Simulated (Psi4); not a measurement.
# C5H10O2 (SMILES CC1OCCCO1) at HF/6-31G(d) (spherical functions)

Aim: the energy change on altering one bond length of C5H10O2 at HF/6-31G* (spherical functions), from 2 runs. Input form: a QCSchema input.

Program for the calculation: Psi4 1.11.

2 further runs of the same task are left out: 2 set aside as unsound or not needed. Runs told in other sessions of the task aren't counted.

### Step 1. The structure to begin with

The species is C5H10O2 (17 atoms), meant as a singlet with charge 0. As SMILES, `CC1OCCCO1`. The coordinates come from a PBE0-D4/def2-TZVP relaxation. This is one conformer, not always the lowest.

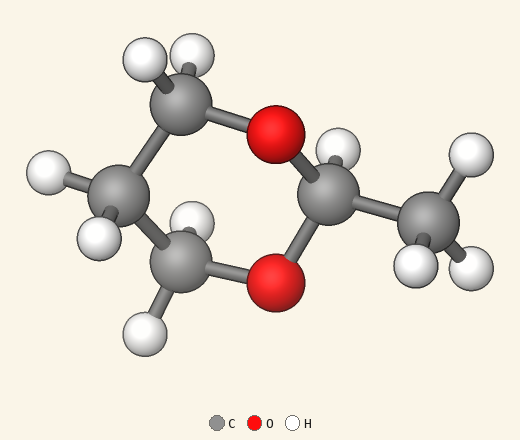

The structure, seen from a chosen angle (carbon grey, oxygen red, hydrogen white).

### Step 2. A single-point energy at HF/6-31G(d) (spherical functions)

input.json

```json
{
  "schema_name": "qcschema_input",
  "schema_version": 1,
  "molecule": {
    "schema_name": "qcschema_molecule",
    "schema_version": 2,
    "symbols": ["C", "C", "O", "C", "C", "C", "O", "H", "H", "H", "H", "H", "H", "H", "H", "H", "H"],
    "geometry": [4.52241697, 0.5395546, -0.35797082, 1.82394476, -0.33140127, -0.32384237, 0.42811745, 1.18659683, -1.98489273, -2.13748812, 0.45451693, -2.06042509, -3.28222751, 0.54414664, 0.56568952, -1.61847484, -0.98133478, 2.33199763, 0.91774549, -0.16795886, 2.15886092, 5.65496763, -0.62839063, 0.90572683, 4.61497576, 2.50012656, 0.27198828, 5.2798192, 0.40950365, -2.26931541, 1.65101592, -2.32069706, -0.95370698, -3.08257795, 1.74395265, -3.36223852, -2.2894221, -1.47200216, -2.83734819, -3.36495972, 2.50352807, 1.21598207, -5.20553407, -0.21374692, 0.54520488, -1.73561896, -3.00415431, 1.84970173, -2.17669993, -0.76227772, 4.30455045],
    "molecular_charge": 0,
    "molecular_multiplicity": 1,
    "fix_symmetry": "c1",
    "fix_com": true,
    "fix_orientation": true
  },
  "driver": "energy",
  "model": {
    "method": "hf",
    "basis": "6-31G*"
  },
  "keywords": {
    "reference": "rhf",
    "puream": true,
    "e_convergence": 1e-09,
    "d_convergence": 1e-08,
    "scf_type": "pk"
  }
}
```

Launch:

```sh
$ psi4 --qcschema input.json -n 1 --memory 2200MB
```

stdout, cut to the lines that bear on the results:

```text
[...]
  Running in c1 symmetry.
[...]
  Nuclear repulsion =  342.935348102843250
[...]
  Multiplicity = 1
[...]
  Nalpha       = 28
  Nbeta        = 28
[...]
    Number of basis functions: 118
[...]
   @RHF iter   1:  -344.72780400983083   -5.54974e-01   4.22790e-03 DIIS/ADIIS
[...]
   @RHF iter  11:  -344.87514721997809   -9.09495e-12   7.58012e-09 DIIS
[...]
    Orbital Energies [Eh]
    ---------------------
    Doubly Occupied:
       1A    -20.559697     2A    -20.559668     3A    -11.325833
       4A    -11.276407     5A    -11.276402     6A    -11.223201
       7A    -11.205798     8A     -1.426380     9A     -1.345285
      10A     -1.079282    11A     -0.989635    12A     -0.918032
      13A     -0.852892    14A     -0.796160    15A     -0.683419
      16A     -0.676078    17A     -0.663040    18A     -0.627336
      19A     -0.618604    20A     -0.567490    21A     -0.554190
      22A     -0.534493    23A     -0.532381    24A     -0.502447
      25A     -0.476928    26A     -0.469555    27A     -0.425827
      28A     -0.420199
[...]
  @RHF Final Energy:  -344.87514721997809
   => Energetics <=
    Nuclear Repulsion Energy =            342.9353481028432498
    One-Electron Energy =               -1150.4476681293540423
    Two-Electron Energy =                 462.6371728065327034
    Total Energy =                       -344.8751472199780892
[...]
 Multipole Moments:
 ------------------------------------------------------------------------------------
     Multipole            Electronic (a.u.)      Nuclear  (a.u.)        Total (a.u.)
 ------------------------------------------------------------------------------------
 L = 1.  Multiply by 2.5417464519 to convert [e a0] to [Debye]
 Dipole X            :         -6.6022328            5.9618969           -0.6403360
 Dipole Y            :         -8.7639146            8.2578386           -0.5060759
 Dipole Z            :         -2.0847533            1.9949839           -0.0897695
 Magnitude           :                                                    0.8210978
[...]
```

The result, in JSON:

```text
{
 "driver": "energy",
 "model": {
  "method": "hf",
  "basis": "6-31G*"
 },
 "success": true,
 "return_result": -344.8751472199781,
 "properties": {
  "calcinfo_nbasis": 118,
  "calcinfo_nmo": 118,
  "calcinfo_nalpha": 28,
  "calcinfo_nbeta": 28,
  "calcinfo_natom": 17,
  "nuclear_repulsion_energy": 342.93534810284325,
  "return_energy": -344.8751472199781,
  "scf_one_electron_energy": -1150.447668129354,
  "scf_two_electron_energy": 462.6371728065327,
  "scf_dipole_moment": [-0.6403359664352664, -0.506075944957967, -0.08976946517161455],
  "scf_total_energy": -344.8751472199781,
  "scf_iterations": 11
 }
}
```

It took 6.3 s on 1 thread of Intel Xeon 6975P-C (Granite Rapids), shared host; peak memory 0.56 GiB.

### Step 3. The distorted shape at the same level

job.json

```json
{
  "schema_name": "qcschema_input",
  "schema_version": 1,
  "molecule": {
    "schema_name": "qcschema_molecule",
    "schema_version": 2,
    "symbols": ["C", "C", "O", "C", "C", "C", "O", "H", "H", "H", "H", "H", "H", "H", "H", "H", "H"],
    "geometry": [4.80152952, 0.43002608, -1.34424912, 2.10305731, -0.4409298, -1.31012067, 0.70723, 1.0770683, -2.97117103, -1.85837557, 0.3449884, -3.04670339, -3.00311496, 0.43461811, -0.42058878, -1.33936229, -1.0908633, 1.34571933, 1.19685804, -0.27748738, 1.17258262, 5.93408018, -0.73791915, -0.08055147, 4.89408831, 2.39059803, -0.71429002, 5.55893175, 0.29997513, -3.25559371, 1.93012847, -2.43022559, -1.93998528, -2.8034654, 1.63442413, -4.34851682, -2.01030955, -1.58153069, -3.82362649, -3.08584717, 2.39399954, 0.22970377, -4.92642152, -0.32327545, -0.44107342, -1.45650641, -3.11368284, 0.86342343, -2.17669993, -0.76227772, 4.30455045],
    "molecular_charge": 0,
    "molecular_multiplicity": 1,
    "fix_symmetry": "c1",
    "fix_com": true,
    "fix_orientation": true
  },
  "driver": "energy",
  "model": {
    "method": "scf",
    "basis": "6-31G*"
  },
  "keywords": {
    "puream": true,
    "e_convergence": 1e-09,
    "d_convergence": 1e-08,
    "scf_type": "pk",
    "scf_properties": ["QUADRUPOLE", "LOWDIN_CHARGES", "WIBERG_LOWDIN_INDICES"]
  }
}
```

Launch:

```sh
$ psi4 --qcschema job.json -n 1 --memory 2200MB
```

stdout, cut to the lines that bear on the results:

```text
[...]
  Running in c1 symmetry.
[...]
  Nuclear repulsion =  340.719483636884036
[...]
  Multiplicity = 1
[...]
  Nalpha       = 28
  Nbeta        = 28
[...]
    Number of basis functions: 118
[...]
   @RHF iter   1:  -344.63541363511763   -7.37987e-01   4.26715e-03 DIIS/ADIIS
[...]
   @RHF iter  12:  -344.78929628824488   -4.26326e-12   5.99599e-09 DIIS
[...]
    Orbital Energies [Eh]
    ---------------------
    Doubly Occupied:
       1A    -20.571393     2A    -20.566678     3A    -11.334370
       4A    -11.332353     5A    -11.284390     6A    -11.232007
       7A    -11.210925     8A     -1.435250     9A     -1.353617
      10A     -1.083326    11A     -0.995951    12A     -0.909301
      13A     -0.852413    14A     -0.802176    15A     -0.684395
      16A     -0.683058    17A     -0.668777    18A     -0.629879
      19A     -0.604675    20A     -0.567365    21A     -0.550869
      22A     -0.539608    23A     -0.525887    24A     -0.507205
      25A     -0.478666    26A     -0.453299    27A     -0.433440
      28A     -0.395922
[...]
  @RHF Final Energy:  -344.78929628824488
   => Energetics <=
    Nuclear Repulsion Energy =            340.7194836368840356
    One-Electron Energy =               -1145.6431715670269114
    Two-Electron Energy =                 460.1343916418980484
    Total Energy =                       -344.7892962882448842
[...]
 Multipole Moments:
 ------------------------------------------------------------------------------------
     Multipole            Electronic (a.u.)      Nuclear  (a.u.)        Total (a.u.)
 ------------------------------------------------------------------------------------
 L = 1.  Multiply by 2.5417464519 to convert [e a0] to [Debye]
 Dipole X            :        -21.8342129           21.3130871           -0.5211258
 Dipole Y            :         -2.7205714            2.2337697           -0.4868017
 Dipole Z            :         51.7916663          -52.2503226           -0.4586563
 Magnitude           :                                                    0.8478877
 L = 2.  Multiply by 1.3450342976 to convert [e a0^2] to [Debye ang]
 Quadrupole XX       :       -441.9732087          412.2680697          -29.7051390
 Quadrupole XY       :        -11.2606057           10.6448380           -0.6157677
[...]
```

The result, in JSON:

```text
{
 "driver": "energy",
 "model": {
  "method": "scf",
  "basis": "6-31G*"
 },
 "success": true,
 "return_result": -344.7892962882449,
 "properties": {
  "calcinfo_nbasis": 118,
  "calcinfo_nmo": 118,
  "calcinfo_nalpha": 28,
  "calcinfo_nbeta": 28,
  "calcinfo_natom": 17,
  "nuclear_repulsion_energy": 340.71948363688404,
  "return_energy": -344.7892962882449,
  "scf_one_electron_energy": -1145.643171567027,
  "scf_two_electron_energy": 460.13439164189805,
  "scf_dipole_moment": [-0.5211257785829595, -0.48680170473714046, -0.45865632997085015],
  "scf_total_energy": -344.7892962882449,
  "scf_iterations": 12
 }
}
```

It took 5.4 s on 1 thread of Intel Xeon 6975P-C (Granite Rapids), shared host; peak memory 0.56 GiB.

### Step 4. Outcome

At HF/6-31G* (spherical functions):

| quantity | value |
| --- | --- |
| first shape: total energy | -344.87515 Eh |
| first shape: dipole moment | 2.09 D |
| first shape: HOMO energy | -11.43 eV |
| first shape: LUMO energy | 6.42 eV |
| first shape: HOMO–LUMO gap | 17.85 eV |
| distorted shape: total energy | -344.78930 Eh |
| distorted shape: dipole moment | 2.16 D |
| distorted shape: HOMO energy | -10.77 eV |
| distorted shape: LUMO energy | 4.18 eV |
| distorted shape: HOMO–LUMO gap | 14.95 eV |
| energy change with the C6–H17 bond stretched from 1.091 to 1.637 Å | 2.336 eV |

In words: With the C6–H17 bond stretched from 1.091 to 1.637 Å the energy rises by 2.34 eV (54 kcal/mol). The first shape isn't relaxed at this level, so the change isn't measured from a minimum.
